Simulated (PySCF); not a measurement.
**Single-point calculation, with input and output: C3H6O3**

- system: C3H6O3
- method: HF/STO-3G, RHF (PySCF 2.14.0)

The geometry comes from this level: PBE0-D4/def2-TZVP.

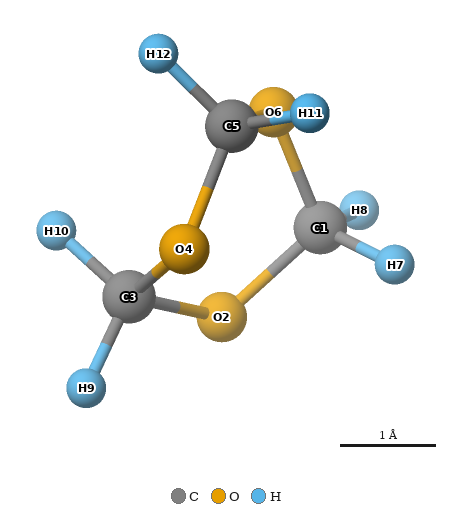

*The structure (ball-and-stick view, seen at a tilt; atoms are numbered from 1 in the order of the input).*

Key numbers

```csv
quantity,value
outcome,converged
total energy,−337.244829 hartree
basis functions,36
HOMO,−8.99 eV
LUMO,14.37 eV
dipole moment,0.68 D
hardware,"1 thread of Intel Xeon @ 2.70GHz, 189 GiB of memory available, shared host"
wall time,0.94 s
peak memory,0.1 GiB
```

Input file (run.py)
```python
from pyscf import gto, scf

molecule = gto.M(
    atom='geometry.xyz',
    spin=0,
    max_memory=1860,
    charge=0,
    basis='sto-3g',
    verbose=4,
)

calc0 = scf.RHF(molecule)
calc0.conv_tol = 1e-10
calc0.kernel()
if not calc0.converged:
    calc0 = calc0.newton().run(calc0.mo_coeff, calc0.mo_occ)

etot = calc0.e_tot
print('E(%s) = %.9f' % ('HF', etot))
```

File geometry.xyz
```
12
C3H6O3
C     -0.908600    -0.603100     0.776800
O      0.282700    -0.252400     1.436900
C      1.174400     0.367100     0.543000
O      1.015900    -0.147200    -0.747600
C     -0.237900     0.214400    -1.266900
O     -1.194600     0.309800    -0.243100
H     -0.823100    -1.619600     0.365200
H     -1.720800    -0.556600     1.501700
H      2.189000     0.139800     0.869000
H      1.009000     1.454600     0.542700
H     -0.501500    -0.561900    -1.995500
H     -0.207400     1.199600    -1.748200
```

Launch command:
```bash
OMP_NUM_THREADS=1 python run.py
```

The program's output
```
PySCF version 2.14.0

[INPUT] num. atoms = 12
[INPUT] num. electrons = 48
[INPUT] charge = 0
[INPUT] spin (= nelec alpha-beta = 2S) = 0
[INPUT] symmetry False subgroup None
[INPUT] Mole.unit = angstrom
[INPUT] Symbol           X                Y                Z      unit          X                Y                Z       unit  Magmom
[INPUT]  1 C     -0.908600000000  -0.603100000000   0.776800000000 AA   -1.717005156780  -1.139693825725   1.467939253562 Bohr   0.0
[INPUT]  2 O      0.282700000000  -0.252400000000   1.436900000000 AA    0.534225575415  -0.476966873840   2.715347468388 Bohr   0.0
[INPUT]  3 C      1.174400000000   0.367100000000   0.543000000000 AA    2.219294360689   0.693718460328   1.026121285639 Bohr   0.0
[INPUT]  4 O      1.015900000000  -0.147200000000  -0.747600000000 AA    1.919772769946  -0.278167685536  -1.412759250725 Bohr   0.0
[INPUT]  5 C     -0.237900000000   0.214400000000  -1.266900000000 AA   -0.449565845034   0.405157281107  -2.394094027211 Bohr   0.0
[INPUT]  6 O     -1.194600000000   0.309800000000  -0.243100000000 AA   -2.257466828405   0.585437153390  -0.459392420882 Bohr   0.0
[INPUT]  7 H     -0.823100000000  -1.619600000000   0.365200000000 AA   -1.555433573130  -3.060600431346   0.690127980691 Bohr   0.0
[INPUT]  8 H     -1.720800000000  -0.556600000000   1.501700000000 AA   -3.251840715152  -1.051821560933   2.837801721259 Bohr   0.0
[INPUT]  9 H      2.189000000000   0.139800000000   0.869000000000 AA    4.136610486673   0.264183712214   1.642172002247 Bohr   0.0
[INPUT] 10 H      1.009000000000   1.454600000000   0.542700000000 AA    1.906733659686   2.748795620792   1.025554367801 Bohr   0.0
[INPUT] 11 H     -0.501500000000  -0.561900000000  -1.995500000000 AA   -0.947697651469  -1.061837109393  -3.770948481570 Bohr   0.0
[INPUT] 12 H     -0.207400000000   1.199600000000  -1.748200000000 AA   -0.391929198235   2.266915459028  -3.303619210965 Bohr   0.0

nuclear repulsion = 272.881803379415
number of shells = 24
number of NR pGTOs = 108
number of NR cGTOs = 36
basis = sto-3g
ecp = {}

******** <class 'pyscf.scf.hf.RHF'> ********
method = RHF
initial guess = minao
damping factor = 0
level_shift factor = 0
DIIS = <class 'pyscf.scf.diis.CDIIS'>
diis_start_cycle = 1
diis_space = 8
diis_damp = 0
SCF conv_tol = 1e-10
SCF conv_tol_grad = None
SCF max_cycles = 50
direct_scf = True
direct_scf_tol = 1e-13
Set gradient conv threshold to 1e-05
Initial guess from minao.
init E= -338.79470985932
  HOMO = -0.271740466033771  LUMO = 0.367825775455881  gap/eV = 17.40348
cycle= 1 E= -337.058113053329  delta_E= 1.74  |g|= 0.723  |ddm|= 4.45
  HOMO = -0.265856326549686  LUMO = 0.499908685898331  gap/eV = 20.83753
cycle= 2 E= -337.231963404744  delta_E= -0.174  |g|= 0.203  |ddm|= 1.12
  HOMO = -0.322331952593432  LUMO = 0.533406032627658  gap/eV = 23.28582
cycle= 3 E= -337.244000421423  delta_E= -0.012  |g|= 0.0365  |ddm|= 0.248
  HOMO = -0.330918513095545  LUMO = 0.526659593034869  gap/eV = 23.33589
cycle= 4 E= -337.244820586896  delta_E= -0.00082  |g|= 0.00346  |ddm|= 0.0928
  HOMO = -0.330094715604322  LUMO = 0.528289047177059  gap/eV = 23.35781
cycle= 5 E= -337.244828617891  delta_E= -8.03e-06  |g|= 0.000732  |ddm|= 0.00904
  HOMO = -0.330240589976223  LUMO = 0.528004238516414  gap/eV = 23.35403
cycle= 6 E= -337.24482896425  delta_E= -3.46e-07  |g|= 0.000116  |ddm|= 0.00208
  HOMO = -0.33028419611314  LUMO = 0.528013240221453  gap/eV = 23.35546
cycle= 7 E= -337.244828972096  delta_E= -7.85e-09  |g|= 4.16e-05  |ddm|= 0.000261
  HOMO = -0.33027764804514  LUMO = 0.528015102982071  gap/eV = 23.35534
cycle= 8 E= -337.24482897345  delta_E= -1.35e-09  |g|= 7.66e-06  |ddm|= 0.000138
  HOMO = -0.33027722717787  LUMO = 0.528014025539813  gap/eV = 23.35529
cycle= 9 E= -337.244828973495  delta_E= -4.41e-11  |g|= 1.59e-06  |ddm|= 2.42e-05
  HOMO = -0.330277393001024  LUMO = 0.528014311692842  gap/eV = 23.35531
Extra cycle  E= -337.244828973497  delta_E= -2.05e-12  |g|= 6.21e-07  |ddm|= 3.07e-06
converged SCF energy = -337.244828973497
E(HF) = -337.244828973
```

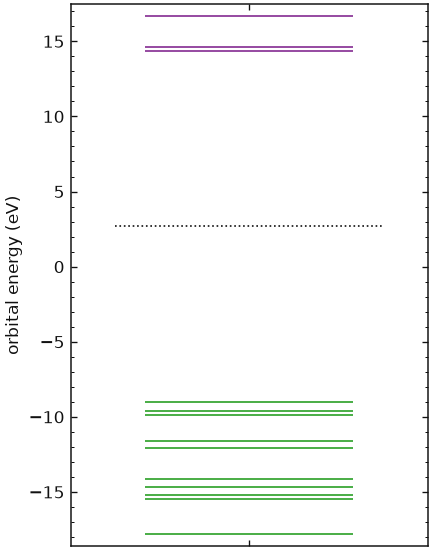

*Orbital energies near the frontier; the dotted line parts filled from empty levels, and levels within 0.02 eV of each other stand side by side.*

Highest filled −8.99 eV, lowest empty 14.37 eV, 23.36 eV apart.
